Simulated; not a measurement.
# TiPNH$_{7}$ClO$_{2}$: geometry relaxation (part 2 of 2)

Continued. System: TiPNH$_{7}$ClO$_{2}$. Method: RHF/def2-SVP. The input holds or restrains some coordinates. It belongs to a series of runs on one base structure; here: pulled along the bonds that form and break, towards end A.

Geometry of the input (Å):
```
Ti 0.0000  0.0000  0.0000
Cl 0.0000  0.0000  2.7200
N  1.9426  0.0000  -0.6860
H  2.4408  -0.9180  -0.8667
H  2.4438  0.9180  -0.8582
O  -0.9043  1.5667  -0.6394
H  -1.8621  1.3360  -0.8617
O  -0.9043  -1.5667  -0.6394
H  -1.3590  -2.0324  0.1330
P  1.0197  2.3713  0.8577
H  2.1318  2.1296  1.7069
H  1.4373  3.1400  -0.2609
H  0.6028  1.4019  2.1738
```

Trajectory as extended XYZ, continued:
```
13
Properties=species:S:1:pos:R:3:forces:R:3 step=3 energy=-50514.12247
Ti   -0.0457   -0.1913    0.0363    2.9429   4.8164  -0.7942
Cl   -0.1250   -0.3109    2.5859   -0.3433  -0.8344  -2.0777
N     1.8825   -0.0232   -0.6696   -2.2355  -0.6651   0.8006
H     2.4247   -0.8816   -0.8670   -0.5284   1.2430   0.0617
H     2.4152    0.8624   -0.8466   -1.0774  -1.8797   0.3704
O    -0.9082    1.4628   -0.6145    0.2324  -3.7159   1.1290
H    -1.8349    1.3458   -0.8595    0.8970   0.3373   0.1152
O    -0.9069   -1.5656   -0.5983   -0.0245  -0.0974   1.1174
H    -1.3563   -2.0344    0.1100   -0.1131  -0.3308  -0.6044
P     1.1308    2.6845    1.0569    0.3048   3.1611   3.0283
H     2.2054    2.1513    1.6981    2.6501   0.6711  -0.6048
H     1.4291    3.1212   -0.2599   -0.5162  -2.0497  -0.0613
H     0.6785    1.7253    2.0073   -2.1888  -0.6557  -2.4801
13
Properties=species:S:1:pos:R:3:forces:R:3 step=4 energy=-50515.88406
Ti   -0.0413   -0.2077    0.0509    2.4821   4.5308  -0.8428
Cl   -0.1603   -0.4122    2.5018   -0.1875  -0.4794  -1.8836
N     1.8488   -0.0334   -0.6549   -1.7849  -0.4627   0.7618
H     2.4135   -0.8653   -0.8643   -0.5278   0.8275   0.1117
H     2.3932    0.8347   -0.8397   -1.0762  -1.4267   0.3513
O    -0.8981    1.4049   -0.5922    0.3730  -3.1890   1.1264
H    -1.8205    1.3482   -0.8565    0.7574   0.1795   0.1119
O    -0.9030   -1.5655   -0.5833   -0.1002  -0.3913   0.6245
H    -1.3614   -2.0433    0.1045   -0.2256  -0.4417  -0.3686
P     1.1786    2.8494    1.1492    0.6522   2.7144   2.1394
H     2.2530    2.1663    1.6825    2.0416   0.6392  -0.6611
H     1.4182    3.0714   -0.2618   -0.5599  -1.9870   0.6301
H     0.6685    1.7989    1.9429   -1.8442  -0.5137  -2.1010
13
Properties=species:S:1:pos:R:3:forces:R:3 step=5 energy=-50517.81064
Ti   -0.0092   -0.1569    0.0380    1.1766   1.6468  -0.4815
Cl   -0.1820   -0.4873    2.3977   -0.0284  -0.1087  -1.2239
N     1.8034   -0.0471   -0.6301   -0.8157  -0.1897   0.3636
H     2.3846   -0.8510   -0.8566   -0.4765   0.2972   0.1426
H     2.3489    0.7980   -0.8264   -0.7643  -0.6838   0.2439
O    -0.8844    1.3272   -0.5555   -0.0823  -1.4935   0.5101
H    -1.7949    1.3385   -0.8506    0.6032   0.0946   0.1002
O    -0.8853   -1.5587   -0.5599    0.1504   0.0314   0.5478
H    -1.3645   -2.0514    0.1004   -0.0514  -0.2423  -0.3392
P     1.2405    3.0015    1.2541    0.6830   0.1952   0.6063
H     2.3341    2.1999    1.6509    0.9888   0.7935  -0.5055
H     1.3908    2.9828   -0.2213   -0.4908  -0.9759   1.5223
H     0.6071    1.8508    1.8386   -0.8927   0.6352  -1.4866
13
Properties=species:S:1:pos:R:3:forces:R:3 step=6 energy=-50518.60279
Ti    0.0136   -0.1136    0.0235    0.3325  -0.3274   0.4574
Cl   -0.1785   -0.5087    2.3412    0.0095   0.0105  -0.7683
N     1.7659   -0.0580   -0.6117    0.0865  -0.0799  -0.0636
H     2.3351   -0.8599   -0.8429   -0.2915   0.0167   0.0967
H     2.3028    0.7737   -0.8184   -0.3434  -0.1751   0.1029
O    -0.8870    1.2984   -0.5274   -0.3656  -0.0887  -0.0248
H    -1.7775    1.3272   -0.8538    0.1643   0.1350  -0.0166
O    -0.8462   -1.5462   -0.5466    0.1139   0.0353   0.2644
H    -1.3444   -2.0558    0.0826    0.0059  -0.1705  -0.2587
P     1.3062    3.0243    1.3325   -0.0626  -0.6600  -0.3393
H     2.4888    2.2831    1.6244   -0.0877   0.3421  -0.2380
H     1.3439    2.8842   -0.1305   -0.0823  -0.1271   1.3291
H     0.4664    1.8975    1.7064    0.5205   1.0891  -0.5411
13
Properties=species:S:1:pos:R:3:forces:R:3 step=7 energy=-50518.75339
Ti   -0.0267   -0.0771    0.0348   -0.0802  -0.6905   0.6047
Cl   -0.2740   -0.4447    2.3387    0.0550  -0.0260  -0.6446
N     1.7055   -0.0287   -0.6035    0.0930   0.0319   0.0648
H     2.2981   -0.8273   -0.7561   -0.1571  -0.0531  -0.0210
H     2.2042    0.8127   -0.8251    0.0293   0.0108  -0.0389
O    -0.9943    1.2933   -0.5042   -0.1735   0.0321  -0.1467
H    -1.8443    1.3055   -0.9219    0.0882   0.1526   0.0192
O    -0.7501   -1.5667   -0.5620   -0.0695  -0.0050   0.1654
H    -1.2855   -2.1279   -0.0163    0.0083  -0.1371  -0.1697
P     1.3759    3.0113    1.3372    0.2027   0.0198  -0.0150
H     2.6235    2.3763    1.5841   -0.1971   0.0750   0.0759
H     1.3851    2.7095   -0.0422   -0.0643   0.2210   0.0560
H     0.5717    1.9101    1.7155    0.2654   0.3686   0.0499
13
Properties=species:S:1:pos:R:3:forces:R:3 step=8 energy=-50518.81983
Ti   -0.0492   -0.0867    0.0649   -0.2448  -0.7435   0.4656
Cl   -0.2556   -0.4367    2.3770    0.0019  -0.0051  -0.7028
N     1.6889   -0.0594   -0.5484   -0.1618  -0.0203   0.0187
H     2.2083   -0.8870   -0.7794   -0.0150  -0.0701  -0.0082
H     2.1953    0.7639   -0.8075    0.1198   0.0856  -0.0103
O    -0.9567    1.3220   -0.5036   -0.0057  -0.2059   0.0359
H    -1.7859    1.4619   -0.9343    0.0148   0.0776  -0.0109
O    -0.7417   -1.5909   -0.5422   -0.0230   0.1646   0.1788
H    -1.2262   -2.2880   -0.1204    0.0703   0.0630  -0.1189
P     1.3582    3.0257    1.3231    0.0484   0.3610   0.2765
H     2.6246    2.4442    1.5510    0.0061  -0.0073  -0.0308
H     1.3164    2.7700   -0.0600   -0.0043  -0.0115   0.0227
H     0.6125    1.9076    1.7589    0.1934   0.3119  -0.1163
13
Properties=species:S:1:pos:R:3:forces:R:3 step=9 energy=-50518.84103
Ti   -0.0464   -0.0903    0.1004   -0.5761  -0.7213   0.4853
Cl   -0.2541   -0.4390    2.4089    0.0090   0.0127  -0.6514
N     1.6938   -0.0885   -0.4961    0.1343  -0.0640  -0.0788
H     2.1323   -0.9396   -0.8059   -0.0167   0.0349   0.0147
H     2.2967    0.6977   -0.6484    0.0108   0.0302   0.0026
O    -0.9753    1.2886   -0.4791    0.0016   0.1117   0.0406
H    -1.7604    1.5624   -0.9274    0.0694  -0.0437   0.0338
O    -0.7470   -1.5656   -0.5313    0.1070   0.0223   0.0113
H    -1.1991   -2.3460   -0.2513   -0.0074   0.0055  -0.0092
P     1.3372    3.0432    1.3250    0.0848   0.2742   0.1487
H     2.6387    2.5022    1.4040    0.0415   0.0201   0.0127
H     1.1909    2.8555   -0.0641    0.0031   0.0058   0.0396
H     0.6817    1.8657    1.7443    0.1388   0.3115  -0.0499
13
Properties=species:S:1:pos:R:3:forces:R:3 step=10 energy=-50518.84314
Ti   -0.0520   -0.1143    0.1148   -0.3397  -0.4606   0.4898
Cl   -0.2576   -0.4256    2.4301    0.0036  -0.0772  -0.7215
N     1.6921   -0.1072   -0.4793    0.0428  -0.0247  -0.0281
H     2.1295   -0.9552   -0.7987   -0.0113   0.0474   0.0031
H     2.2958    0.6826   -0.6155   -0.0147  -0.0239   0.0213
O    -0.9505    1.3064   -0.4161    0.2271  -0.1532   0.1325
H    -1.7192    1.6073   -0.8637   -0.2285   0.0738  -0.1389
O    -0.7380   -1.5731   -0.5659   -0.0572  -0.1469   0.1308
H    -1.1919   -2.3664   -0.3192    0.0505   0.1193  -0.0683
P     1.3162    3.0474    1.2856    0.1096   0.3218   0.2296
H     2.6276    2.5278    1.3749   -0.0064   0.0116   0.0215
H     1.1729    2.8401   -0.0980    0.0154  -0.0160   0.0030
H     0.6641    1.8767    1.7303    0.2088   0.3288  -0.0748
13
Properties=species:S:1:pos:R:3:forces:R:3 step=11 energy=-50518.84865
Ti   -0.0674   -0.1029    0.1046   -0.2912  -0.5743   0.4964
Cl   -0.2746   -0.4231    2.4189   -0.0030  -0.0393  -0.7086
N     1.6798   -0.0870   -0.4837    0.0164  -0.0178  -0.0270
H     2.1261   -0.9333   -0.7950   -0.0141   0.0390   0.0042
H     2.2785    0.7066   -0.6189   -0.0128  -0.0317   0.0140
O    -0.9790    1.3019   -0.4449   -0.0323  -0.0145  -0.0025
H    -1.7553    1.5889   -0.9000    0.0586  -0.0272   0.0314
O    -0.7319   -1.5823   -0.5533   -0.0021   0.0003   0.0646
H    -1.1789   -2.3747   -0.2985   -0.0003   0.0250  -0.0306
P     1.3404    3.0377    1.2917    0.0968   0.3638   0.2650
H     2.6554    2.5295    1.3930   -0.0150  -0.0008   0.0003
H     1.2001    2.8159   -0.0901    0.0060  -0.0360   0.0087
H     0.6956    1.8693    1.7553    0.1929   0.3135  -0.1160
```

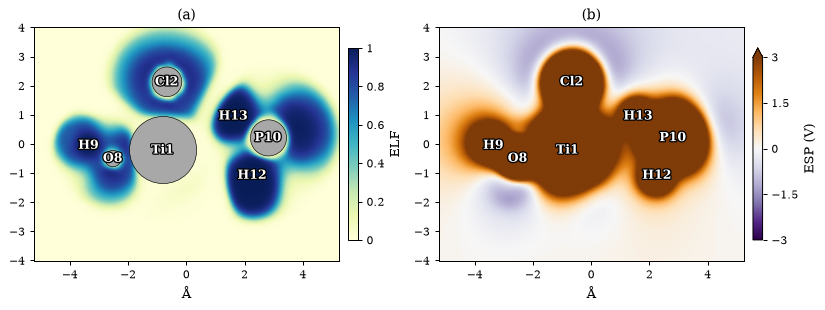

Figure 1. (a) ELF; (b) electrostatic potential on the plane of atoms Cl2, Ti1 and O8. Grey discs, where drawn, cover atomic cores. Ti–O (1.75 Å): the ELF peaks at about 0.80 in the valence shell of O, 0.5 Å from its nucleus, and drops to about 0.25 between the two atoms. Ti–Cl (2.35 Å): the ELF peaks at about 0.90 in the valence shell of Cl, 0.8 Å from its nucleus, and is about 0.45 at the midpoint. O–H (0.94 Å): the ELF climbs to about 1 towards the hydrogen, as it does in any bond to H; a covalent bond by its length. P–H (1.41 Å): the ELF climbs to about 1 towards the hydrogen.

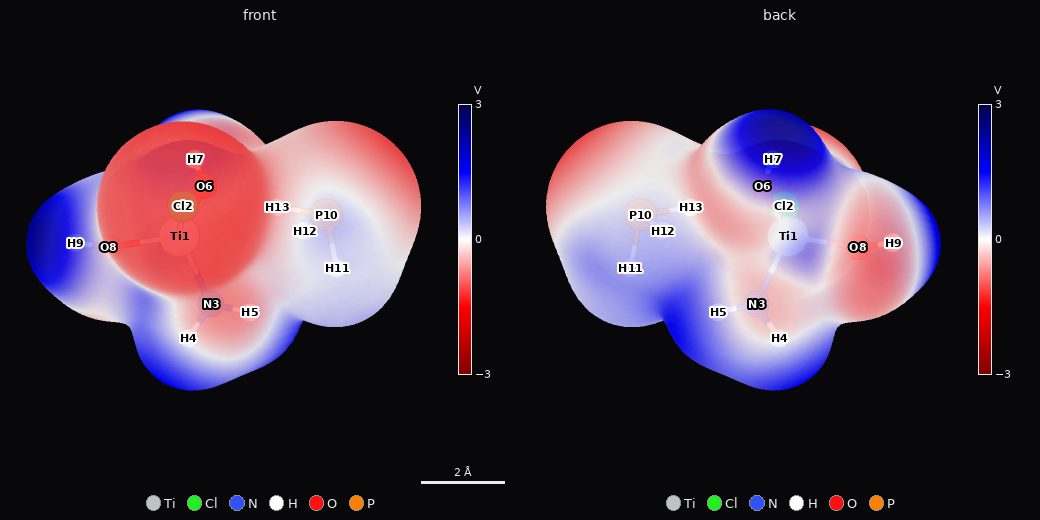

Figure 2. The electrostatic potential painted on the density surface at 0.001 e/bohr³, seen face on and from behind; the colour scale runs from red (negative) to blue (positive).

Results in brief:

- outcome: converged under the restraints of the input
- total energy: −50518.8487 eV
- mean-field energy: −50518.8487 eV
- largest force (length of the vector) at the end, held atoms and coordinates included: 0.813 eV/Å
- wall time: 31 s (CPU time 1.9 min)
- peak memory: 0.45 GiB

Hardware: 4 threads of Arm Neoverse V1. The host was shared, and the program was a development build.
